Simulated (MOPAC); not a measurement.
## Run report: C3H4F2, frequency calculation (part 1 of 2)

The run: frequency calculation of C3H4F2. Method and program: MNDO, closed shell (MOPAC 23.2.5).

The geometry was optimised with MNDO.

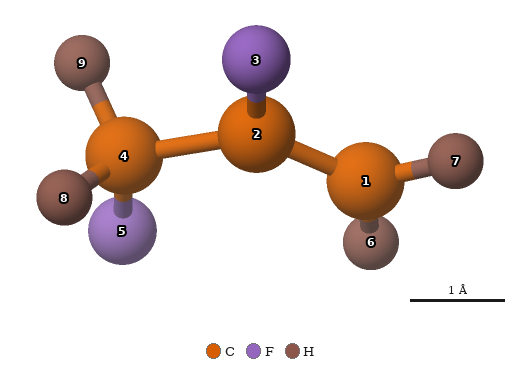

The structure (ball-and-stick view, seen at a tilt; atoms are numbered from 1 in the order of the input). Bond lengths as drawn: C–C 1.36 to 1.54 Å, C–F 1.33 to 1.35 Å and C–H 1.09 to 1.12 Å.

Input (mol.mop)
```
MNDO FORCE THERMO(298,398,100) THREADS=1 AUX(PRECISION=6)
C3H4F2 charge 0
C=C(F)CF
C      0.857167 +1    -0.449141 +1    -1.099245 +1
C      0.505122 +1    -0.132686 +1     0.172191 +1
F      1.388603 +1    -0.259128 +1     1.159901 +1
C     -0.862070 +1     0.386317 +1     0.669230 +1
F     -1.771363 +1     0.524329 +1    -0.318286 +1
H      0.174869 +1    -0.364148 +1    -1.941202 +1
H      1.848109 +1    -0.811050 +1    -1.368754 +1
H     -1.260795 +1    -0.324300 +1     1.442621 +1
H     -0.711990 +1     1.378087 +1     1.175137 +1
```

Hardware: 1 thread of Arm Neoverse N1, 98 GiB of memory available, shared host.

Launched with:
```bash
mopac mol.mop
```

The program's output
```
MOPAC v23.2.5
MNDO CALCULATION RESULTS

 *  MNDO       - The MNDO Hamiltonian to be used
 *  FORCE      - FORCE CALCULATION SPECIFIED
 *  THREADS=1  - MULTI-THREADING NOT USED
 *  AUX        - OUTPUT AUXILIARY INFORMATION
 *  THERMO     - THERMODYNAMIC QUANTITIES TO BE CALCULATED
MNDO FORCE THERMO(298,398,100) THREADS=1 AUX(PRECISION=6)
 C3H4F2 charge 0
 C=C(F)CF
   ATOM   CHEMICAL          X               Y               Z
  NUMBER   SYMBOL      (ANGSTROMS)     (ANGSTROMS)     (ANGSTROMS)

     1       C          0.85716700  *  -0.44914100  *  -1.09924500  *
     2       C          0.50512200  *  -0.13268600  *   0.17219100  *
     3       F          1.38860300  *  -0.25912800  *   1.15990100  *
     4       C         -0.86207000  *   0.38631700  *   0.66923000  *
     5       F         -1.77136300  *   0.52432900  *  -0.31828600  *
     6       H          0.17486900  *  -0.36414800  *  -1.94120200  *
     7       H          1.84810900  *  -0.81105000  *  -1.36875400  *
     8       H         -1.26079500  *  -0.32430000  *   1.44262100  *
     9       H         -0.71199000  *   1.37808700  *   1.17513700  *

          CARTESIAN COORDINATES

    NO.       ATOM           X           Y           Z

     1         C          0.8572     -0.4491     -1.0992
     2         C          0.5051     -0.1327      0.1722
     3         F          1.3886     -0.2591      1.1599
     4         C         -0.8621      0.3863      0.6692
     5         F         -1.7714      0.5243     -0.3183
     6         H          0.1749     -0.3641     -1.9412
     7         H          1.8481     -0.8111     -1.3688
     8         H         -1.2608     -0.3243      1.4426
     9         H         -0.7120      1.3781      1.1751

           Empirical Formula: C3 H4 F2  =     9 atoms

      MOLECULAR POINT GROUP   :   Cs

      RHF CALCULATION, NO. OF DOUBLY OCCUPIED LEVELS = 15

          HEAT OF FORMATION =     -84.547401 KCALS/MOLE

          CARTESIAN COORDINATE DERIVATIVES

   NUMBER  ATOM         X            Y            Z

     1       C      0.000116     0.001379     0.001565
     2       C     -0.001922    -0.002534     0.002453
     3       F      0.001258     0.000556     0.000447
     4       C     -0.000190    -0.000231    -0.000478
     5       F     -0.000021     0.001675    -0.001692
     6       H     -0.000145     0.000378     0.001628
     7       H     -0.000186    -0.001249    -0.003039
     8       H      0.001330    -0.001059     0.000124
     9       H     -0.000241     0.001084    -0.001008

 DIPOLE           X         Y         Z       TOTAL
 POINT-CHG.    -0.282    -0.173    -0.004     0.330
 HYBRID         0.006     0.159    -0.000     0.160
 SUM           -0.275    -0.013    -0.004     0.276

          GRADIENT NORM =   0.00688

          MOLECULAR WEIGHT =   78.06

          ROTATIONAL CONSTANTS IN CM(-1)

          A =    0.31104771   B =    0.12150326   C =    0.08889200

           PRINCIPAL MOMENTS OF INERTIA IN UNITS OF 10**(-40)*GRAM-CM**2

          A =       89.9950   B =      230.3868   C =      314.9074

          ORIENTATION OF MOLECULE IN FORCE CALCULATION

    NO.       ATOM         X         Y         Z

     1          C      -1.5155    0.5230   -0.0006
     2          C      -0.1588    0.5230   -0.0006
     3          F       0.5081    1.6751   -0.0006
     4          C       0.7829   -0.7013   -0.0009
     5          F       0.1256   -1.8798    0.0022
     6          H      -2.1076   -0.3886   -0.0006
     7          H      -2.1096    1.4355   -0.0006
     8          H       1.4454   -0.6495   -0.9067
     9          H       1.4494   -0.6471    0.9018

    FIRST DERIVATIVES WILL BE USED IN THE CALCULATION OF SECOND DERIVATIVES

          ESTIMATED TIME TO COMPLETE CALCULATION =        0.21 SECONDS

    FOR POINT-GROUP Cs   THERE ARE   2 UNIQUE SYMMETRY FUNCTIONS.

 STEP:   1 TIME =     0.00 SECS, INTEGRAL =      0.00 TIME LEFT: 172799.99
 STEP:   2 TIME =     0.00 SECS, INTEGRAL =      0.01 TIME LEFT: 172799.99
 STEP:   3 TIME =     0.00 SECS, INTEGRAL =      0.01 TIME LEFT: 172799.98
 STEP:   4 TIME =     0.00 SECS, INTEGRAL =      0.02 TIME LEFT: 172799.98
 STEP:   5 TIME =     0.00 SECS, INTEGRAL =      0.02 TIME LEFT: 172799.98
 STEP:   6 TIME =     0.00 SECS, INTEGRAL =      0.02 TIME LEFT: 172799.97
 STEP:   7 TIME =     0.00 SECS, INTEGRAL =      0.03 TIME LEFT: 172799.97
 STEP:   8 TIME =     0.00 SECS, INTEGRAL =      0.03 TIME LEFT: 172799.96
 STEP:   9 TIME =     0.00 SECS, INTEGRAL =      0.04 TIME LEFT: 172799.96
 STEP:  10 TIME =     0.00 SECS, INTEGRAL =      0.04 TIME LEFT: 172799.96
 STEP:  11 TIME =     0.00 SECS, INTEGRAL =      0.04 TIME LEFT: 172799.95
 STEP:  12 TIME =     0.00 SECS, INTEGRAL =      0.05 TIME LEFT: 172799.95
 STEP:  13 TIME =     0.00 SECS, INTEGRAL =      0.05 TIME LEFT: 172799.95
 STEP:  14 TIME =     0.00 SECS, INTEGRAL =      0.05 TIME LEFT: 172799.94
 STEP:  15 TIME =     0.00 SECS, INTEGRAL =      0.06 TIME LEFT: 172799.94
 STEP:  16 TIME =     0.00 SECS, INTEGRAL =      0.06 TIME LEFT: 172799.93
 STEP:  17 TIME =     0.00 SECS, INTEGRAL =      0.07 TIME LEFT: 172799.93
 STEP:  18 TIME =     0.00 SECS, INTEGRAL =      0.07 TIME LEFT: 172799.93
 STEP:  19 TIME =     0.00 SECS, INTEGRAL =      0.07 TIME LEFT: 172799.92
 STEP:  20 TIME =     0.00 SECS, INTEGRAL =      0.08 TIME LEFT: 172799.92
 STEP:  21 TIME =     0.00 SECS, INTEGRAL =      0.08 TIME LEFT: 172799.91
 STEP:  22 TIME =     0.00 SECS, INTEGRAL =      0.09 TIME LEFT: 172799.91
 STEP:  23 TIME =     0.00 SECS, INTEGRAL =      0.09 TIME LEFT: 172799.91
 STEP:  24 TIME =     0.00 SECS, INTEGRAL =      0.09 TIME LEFT: 172799.90
 STEP:  25                       INTEGRAL =      0.09 TIME LEFT: 172799.90
 STEP:  26                       INTEGRAL =      0.09 TIME LEFT: 172799.90
 STEP:  27                       INTEGRAL =      0.09 TIME LEFT: 172799.90

(To convert to Hartree/Bohr^2, multiply by (10^(-21) x N x a0^2)/(4.184 x 627.51) =  0.0642)

           FORCE MATRIX IN MILLIDYNES/ANGSTROM

                  C  1       C  2       F  3       C  4       F  5       H  6
 ------------------------------------------------------------------------------
     C    1  17.978525
     C    2   8.973425  20.483670
     F    3   1.522748  10.317644  12.294614
     C    4   0.651958   3.890403   1.122286  18.007609
     F    5   0.096574   1.048149   0.144242   9.321696  11.476772
     H    6   5.879419   0.643913   0.174267   0.042558   0.051780   6.573700
     H    7   5.828331   0.691092   0.076070   0.127512   0.009253   0.563132
     H    8   0.028810   0.609563   0.054091   4.852466   1.087061   0.004796
     H    9   0.028953   0.609600   0.054327   4.852788   1.086581   0.005144

                  H  7       H  8       H  9
 ------------------------------------------
     H    7   6.529696
     H    8   0.017693   5.899129
     H    9   0.018165   0.550928   5.899129

          HEAT OF FORMATION =     -84.547401 KCALS/MOLE

          ZERO POINT ENERGY      43.986 KCAL/MOL

           NORMAL COORDINATE ANALYSIS (Total motion = 1 Angstrom)

   Root No.       1         2         3         4         5         6         7         8

                 1 A"      1 A'      2 A'      2 A"      3 A'      3 A"      4 A'      4 A"

                  41.8     309.5     502.2     506.6     566.3     643.7     988.7    1041.5

           1    0.0000   -0.0644    0.0721   -0.0000    0.0072    0.0000   -0.0721   -0.0000
           2    0.0000    0.1287    0.0631   -0.0000    0.0418    0.0000    0.0458   -0.0000
           3    0.0470   -0.0002   -0.0000   -0.0334    0.0001    0.0146    0.0000   -0.0098
           4    0.0000   -0.0640    0.0702    0.0000    0.0115   -0.0000   -0.0314   -0.0000
           5    0.0000   -0.0072    0.0025    0.0001   -0.0824   -0.0001    0.0322   -0.0000
           6    0.0221   -0.0000   -0.0000    0.1224    0.0001   -0.0767   -0.0000   -0.0623
           7   -0.0000    0.0136   -0.0967   -0.0000   -0.0611    0.0000    0.0130   -0.0000
           8   -0.0000   -0.0475    0.1090   -0.0000   -0.0501    0.0000    0.0169    0.0000
           9   -0.0638    0.0000   -0.0001   -0.0235    0.0000    0.0349   -0.0000    0.0049
          10    0.0000   -0.0343    0.0030    0.0000    0.0930   -0.0000    0.0972    0.0000
          11    0.0001    0.0085   -0.0830    0.0000   -0.0064   -0.0000   -0.0583    0.0001
          12    0.1064    0.0001    0.0000    0.0005   -0.0000   -0.0124   -0.0000    0.0945
          13   -0.0000    0.0995   -0.0027    0.0000   -0.0212   -0.0000   -0.0106    0.0000
          14   -0.0001   -0.0618   -0.0988   -0.0000    0.0677    0.0000   -0.0087   -0.0000
          15   -0.0771    0.0001    0.0001   -0.0127   -0.0001    0.0035   -0.0000   -0.0160
          16    0.0000   -0.1529    0.0007    0.0000   -0.1422    0.0000    0.0968    0.0000
          17    0.0001    0.1873    0.1127    0.0001    0.1439    0.0003   -0.0742    0.0000
          18    0.1208   -0.0002   -0.0000    0.1307    0.0000    0.4289    0.0001    0.0661
          19   -0.0000    0.0353    0.1432   -0.0000    0.1607   -0.0000   -0.2780    0.0000
          20   -0.0000    0.1947    0.1128   -0.0002    0.1471   -0.0002   -0.0969    0.0001
          21   -0.0059   -0.0003   -0.0000   -0.3208   -0.0000   -0.3081    0.0002    0.1088
          22    0.1568   -0.0372   -0.0008   -0.1322    0.1005    0.0466    0.1056   -0.2662
          23    0.0496    0.0651   -0.1057    0.0679   -0.0316   -0.0318   -0.1092    0.1316
          24    0.2247   -0.0016   -0.0015   -0.0978    0.0058    0.0216    0.0116   -0.1161
          25   -0.1567   -0.0373   -0.0007    0.1322    0.1006   -0.0466    0.1057    0.2661
          26   -0.0493    0.0651   -0.1057   -0.0680   -0.0316    0.0319   -0.1093   -0.1317
          27    0.2248    0.0017    0.0016   -0.0978   -0.0059    0.0216   -0.0116   -0.1160

   Root No.       9        10        11        12        13        14        15        16

                 5 A'      5 A"      6 A"      6 A'      7 A'      8 A'      9 A'     10 A'

                1084.8    1100.3    1331.9    1412.4    1456.1    1470.3    1576.0    1621.2

           1    0.0606   -0.0000   -0.0000    0.0013   -0.0003   -0.0164    0.0847   -0.0480
           2    0.0806   -0.0001   -0.0000   -0.0012    0.0003   -0.0079   -0.0158    0.0130
           3   -0.0000   -0.0921    0.0009   -0.0000    0.0000    0.0000    0.0000    0.0000
           4    0.0213    0.0000   -0.0000    0.0008   -0.0112   -0.0403   -0.0299    0.0323
           5   -0.0229    0.0000   -0.0000    0.0059   -0.0012    0.0444    0.1448   -0.0926
           6    0.0000    0.0373   -0.0106   -0.0000   -0.0000   -0.0000   -0.0001    0.0001
           7   -0.0399    0.0000   -0.0000   -0.0034    0.0028   -0.0063   -0.0365    0.0172
           8   -0.0477   -0.0000    0.0000   -0.0054    0.0014   -0.0137   -0.0715    0.0259
           9    0.0000   -0.0009   -0.0006    0.0000   -0.0001    0.0000   -0.0000   -0.0001
          10   -0.0321   -0.0000    0.0000   -0.0668    0.0345    0.0179    0.0569    0.0514
          11    0.0169   -0.0000   -0.0000    0.0336    0.0180   -0.0043    0.0646    0.1859
          12   -0.0000   -0.0149   -0.0457   -0.0000   -0.0000   -0.0000   -0.0001   -0.0001
          13    0.0038   -0.0000    0.0000    0.0099   -0.0394    0.0016   -0.0207   -0.0357
          14    0.0096    0.0000    0.0000    0.0004   -0.0463   -0.0000   -0.0454   -0.0719
          15    0.0000    0.0029    0.0287   -0.0000    0.0001   -0.0000    0.0001    0.0001
          16    0.3757    0.0000    0.0000    0.0163    0.0626    0.2796   -0.1818    0.0614
          17   -0.1381    0.0002   -0.0000   -0.0101   -0.0383   -0.1862    0.1647   -0.0649
          18    0.0001    0.3724   -0.0029   -0.0000    0.0001    0.0001    0.0000    0.0001
          19   -0.2159    0.0000   -0.0000    0.0216    0.0603    0.3232   -0.0629   -0.0171
          20   -0.1194    0.0003   -0.0000    0.0115    0.0380    0.2071   -0.0981    0.0266
          21    0.0001    0.3803    0.0002   -0.0000    0.0000   -0.0002    0.0001    0.0000
          22   -0.0364    0.0428    0.0909    0.3058    0.1466   -0.0259   -0.0046   -0.0602
          23    0.0423   -0.0151    0.4413   -0.1823    0.3215   -0.0727   -0.0854   -0.1809
          24   -0.0057    0.0200    0.0653    0.2390    0.1107   -0.0317   -0.0389   -0.0962
          25   -0.0363   -0.0428   -0.0908    0.3057    0.1466   -0.0259   -0.0045   -0.0601
          26    0.0423    0.0152   -0.4412   -0.1826    0.3214   -0.0727   -0.0853   -0.1807
          27    0.0056    0.0200    0.0659   -0.2389   -0.1113    0.0318    0.0390    0.0964

   Root No.      17        18        19        20        21

                11 A'      7 A"     12 A'     13 A'     14 A'

                1852.4    3179.4    3237.8    3406.3    3439.2

           1   -0.1855   -0.0000   -0.0005    0.0084   -0.0433
           2   -0.0075   -0.0000    0.0001   -0.0624   -0.0124
           3    0.0000   -0.0001   -0.0001    0.0000    0.0000
           4    0.2864   -0.0000    0.0026   -0.0002    0.0009
           5    0.1171   -0.0000   -0.0018   -0.0025   -0.0009
           6   -0.0001   -0.0013   -0.0000    0.0000   -0.0000
           7   -0.0462   -0.0000    0.0001    0.0005    0.0003
           8   -0.0754    0.0000   -0.0003    0.0003    0.0004
           9    0.0000   -0.0001    0.0000   -0.0000   -0.0000
          10   -0.0242   -0.0000    0.0399   -0.0005    0.0001
          11   -0.0010   -0.0000    0.0036    0.0002    0.0001
          12    0.0000   -0.0572    0.0000   -0.0000    0.0000
          13    0.0018    0.0000    0.0023   -0.0000   -0.0000
          14   -0.0034   -0.0000    0.0023    0.0001   -0.0000
          15    0.0000   -0.0017   -0.0000   -0.0000    0.0000
          16   -0.0453    0.0000   -0.0006    0.2176    0.3014
          17   -0.0926   -0.0000   -0.0008    0.3019    0.4790
          18    0.0001    0.0001   -0.0001   -0.0002   -0.0003
          19   -0.0000   -0.0000   -0.0015   -0.3183    0.1994
          20    0.1210   -0.0000    0.0017    0.4608   -0.3291
          21   -0.0001   -0.0003   -0.0001   -0.0003    0.0002
          22   -0.0160   -0.2921   -0.2720    0.0003   -0.0007
          23    0.0805   -0.0285   -0.0299    0.0001   -0.0002
          24   -0.0006    0.3666    0.3879   -0.0006    0.0009
          25   -0.0160    0.2922   -0.2721    0.0003   -0.0007
          26    0.0806    0.0290   -0.0304    0.0001   -0.0002
          27    0.0005    0.3665   -0.3877    0.0005   -0.0009

           MASS-WEIGHTED COORDINATE ANALYSIS (NORMAL COORDINATES)

   Root No.       1         2         3         4         5         6         7         8

                 1 A"      1 A'      2 A'      2 A"      3 A'      3 A"      4 A'      4 A"

                  41.8     309.5     502.2     506.6     566.3     643.7     988.7    1041.5

           1    0.0000   -0.2612    0.2618   -0.0000    0.0342    0.0000   -0.3821   -0.0000
           2    0.0001    0.5218    0.2293   -0.0001    0.1980    0.0001    0.2427   -0.0001
           3    0.2238   -0.0007   -0.0000   -0.1847    0.0002    0.0816    0.0001   -0.0552
           4    0.0000   -0.2597    0.2550    0.0001    0.0547   -0.0000   -0.1666   -0.0001
           5    0.0001   -0.0290    0.0091    0.0004   -0.3904   -0.0003    0.1704   -0.0002
           6    0.1054   -0.0000   -0.0000    0.6779    0.0003   -0.4273   -0.0000   -0.3496
           7   -0.0000    0.0695   -0.4418   -0.0001   -0.3641    0.0000    0.0866   -0.0000
           8   -0.0003   -0.2424    0.4981   -0.0001   -0.2986    0.0002    0.1129    0.0000
           9   -0.3823    0.0002   -0.0003   -0.1633    0.0001    0.2444   -0.0001    0.0344
          10    0.0001   -0.1392    0.0108    0.0000    0.4405   -0.0000    0.5153    0.0001
          11    0.0003    0.0344   -0.3015    0.0000   -0.0303   -0.0000   -0.3091    0.0004
          12    0.5067    0.0002    0.0001    0.0030   -0.0002   -0.0692   -0.0000    0.5302
          13   -0.0001    0.5073   -0.0123    0.0000   -0.1263   -0.0000   -0.0707    0.0000
          14   -0.0003   -0.3154   -0.4514   -0.0001    0.4036    0.0000   -0.0578   -0.0001
          15   -0.4616    0.0003    0.0002   -0.0887   -0.0003    0.0245   -0.0001   -0.1127
          16    0.0000   -0.1796    0.0007    0.0000   -0.1952    0.0001    0.1485    0.0000
          17    0.0001    0.2201    0.1186    0.0001    0.1975    0.0005   -0.1140    0.0001
          18    0.1667   -0.0003   -0.0000    0.2097    0.0000    0.6923    0.0002    0.1075
          19   -0.0000    0.0414    0.1507   -0.0001    0.2206   -0.0001   -0.4267    0.0000
          20   -0.0000    0.2287    0.1187   -0.0003    0.2020   -0.0003   -0.1487    0.0001
          21   -0.0081   -0.0003   -0.0000   -0.5146   -0.0000   -0.4973    0.0003    0.1768
          22    0.2163   -0.0437   -0.0008   -0.2121    0.1380    0.0753    0.1621   -0.4326
          23    0.0684    0.0765   -0.1112    0.1089   -0.0433   -0.0514   -0.1677    0.2139
          24    0.3099   -0.0019   -0.0016   -0.1569    0.0080    0.0349    0.0178   -0.1887
          25   -0.2162   -0.0438   -0.0008    0.2121    0.1381   -0.0753    0.1622    0.4326
          26   -0.0680    0.0765   -0.1112   -0.1091   -0.0433    0.0514   -0.1677   -0.2141
          27    0.3101    0.0020    0.0016   -0.1568   -0.0082    0.0348   -0.0178   -0.1885

   Root No.       9        10        11        12        13        14        15        16

                 5 A'      5 A"      6 A"      6 A'      7 A'      8 A'      9 A'     10 A'

                1084.8    1100.3    1331.9    1412.4    1456.1    1470.3    1576.0    1621.2
```

Time and hardware: the MOPAC run behind this (9 atoms in its input) needed 0.12 s of wall time on one thread of Arm Neoverse N1. The machine was shared with other jobs, which can slow a run.
